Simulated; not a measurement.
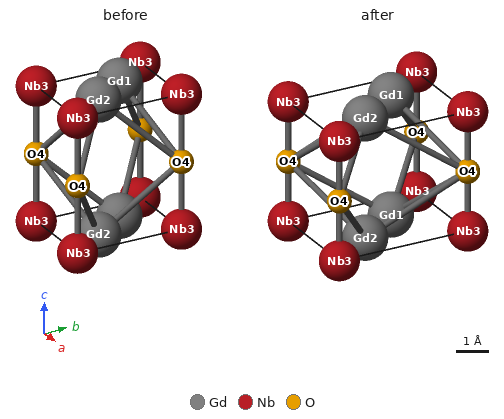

The structure of solid Gd2NbO (a generated structure, set up in P6/mmm) (coarse preliminary run) before (left) and after (right) a relaxation, at one scale.

The picture is a ball-and-stick view of the cell of the calculation, seen slightly off an axis.

The calculation used DFT PBE, scalar-relativistic, plane waves, PAW. (plane-wave cutoff 420 eV; k-point mesh 6 × 6 × 4; occupations gaussian; smearing width 0.1 eV; collinear spin; cell and atoms relaxed; force threshold 0.04 eV/Å; at most 70 steps)

Describe what moved and what it gained.

Answer. Over 8 accepted moves (10 points after the start) the energy falls by 798 meV per atom. All forces vanish by symmetry, so only the cell relaxes. Pressure: 14.93 GPa at the start and 0.04 GPa at the end. At 2 points the geometry stayed and the basis and grid were re-selected for the new cell (energy shift of 63.1 meV per atom at most each time). The atoms keep their places relative to the cell (all moves are under 0.005 Å). Cell: a = b 4.702 → 5.812 Å (+23.6 %), c 4.349 → 3.846 Å (−11.6 %). Volume +35.1 %. Near-neighbour distances that change, for instance: Gd1–Nb3 2.715 → 3.356 Å, Gd1–Gd2 2.715 → 3.356 Å, Gd1–O4 3.478 → 3.868 Å, Nb3–O4 2.174 → 1.923 Å. The space group stays P6/mmm (No. 191).

Limits of the set-up: without a dispersion correction the spacing of layers or molecules that only dispersion holds together is unreliable.

Cost: the PBE cell relaxation behind this (4 atoms in its input) took 4.4 min of wall time on one thread of Arm Neoverse V2, with a peak memory of 0.48 GiB. The command was `dft run input.yaml --threads 1 --pin off --max-ram 2560MiB --backend cpu --events-out ev --progress --plain --runs-dir out`. The host was shared, so the time is rough. The program was a development build.
